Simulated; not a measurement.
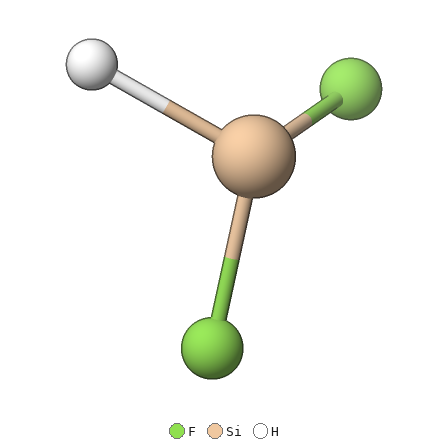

A ball-and-stick model of a molecule. Every bond is drawn as one stick, whatever its order.

Charge 0, doublet. The computed structure is the end point of a PBE0-D4/def2-TZVP optimisation. No frequency run is at hand to confirm it as a minimum.

Which formula does it have?

Answer. F2HSi, 4 atoms: 2 fluorine, 1 hydrogen and 1 silicon.

Count the bonded pairs by element.

Answer. 2 F–Si, 1 Si–H. Sticks follow a distance rule.

How many sets of symmetry-equivalent atoms are there?

Answer. 3: 2 F, 1 Si, 1 H.

More results for the same structure follow; atom numbers are the same in all pictures, views and colours differ.

## Dipole moment

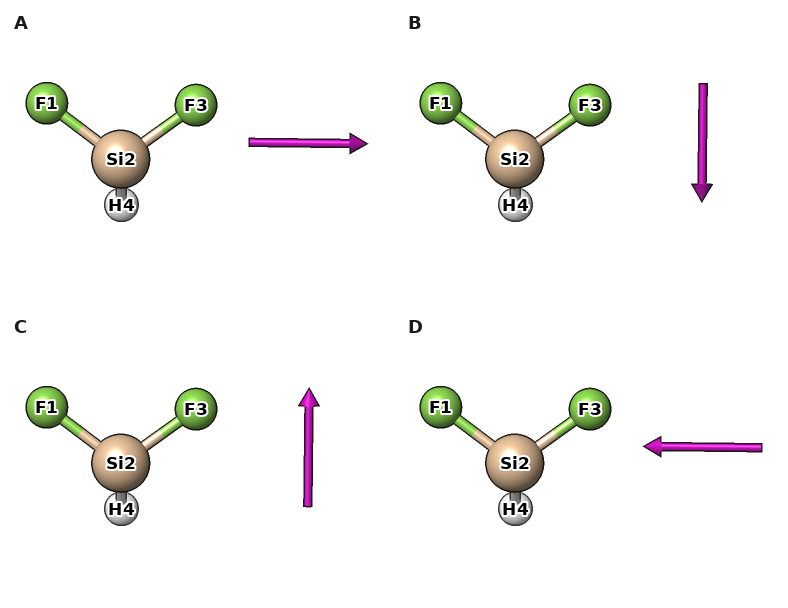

The same molecule four times, each with an arrow. No frequency run is at hand to confirm it as a minimum. Properties computed with UKS PBE0-D4/def2-TZVP.

Which arrow points along the dipole moment, from the negative to the positive end?

Answer. B. The dipole moment is 1.38 D; it points from the side of F1, F3 to the side of H4 (the outermost atoms at the two ends).

## Charges

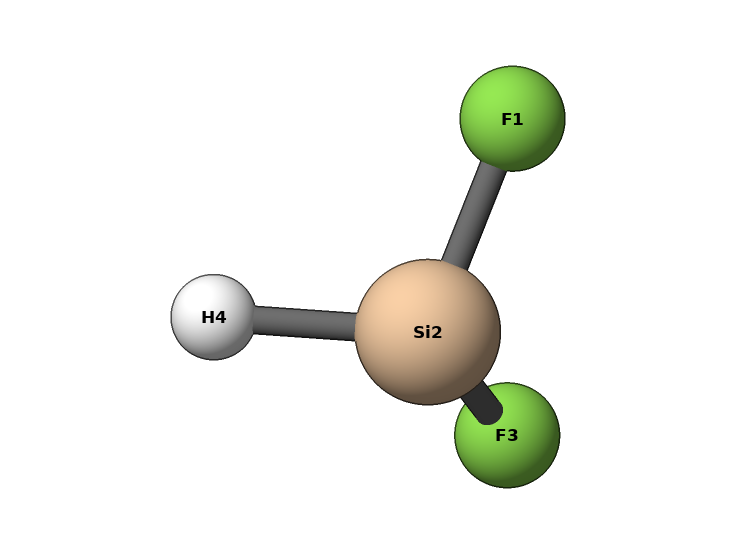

The questions are on Mulliken charges. No frequency run is at hand to confirm it as a minimum. Level of theory: UKS PBE0-D4/def2-TZVP.

Give the Mulliken charges atom by atom.

```json
{"atom": "F1", "value (e)": "−0.28"}
{"atom": "Si2", "value (e)": "0.57"}
{"atom": "F3", "value (e)": "−0.28"}
{"atom": "H4", "value (e)": "−0.01"}
```

## Electronic properties

No frequency run is at hand to confirm it as a minimum. Method: UKS PBE0-D4/def2-TZVPP.

Give the ⟨S²⟩ of the determinant at this level.

Answer. 0.752.

What is the HOMO energy (Kohn–Sham orbital)?

Answer. −6.98 eV.

Mulliken values depend strongly on the basis set and can even reverse the polarity of a bond.

Wall-clock times with 4 atoms in the input: PBE0-D4/def2-TZVPP, 1.4 s; PBE0-D4/def2-TZVP, 12 s. They ran on 2 threads of Arm Neoverse V1. Launch command: `dft run in.yaml --threads 2 --pin off --events-out ev --progress --plain --max-ram 4352MiB`. Each time covers all that its run computed. The hosts were shared with other jobs. The program was a development build.
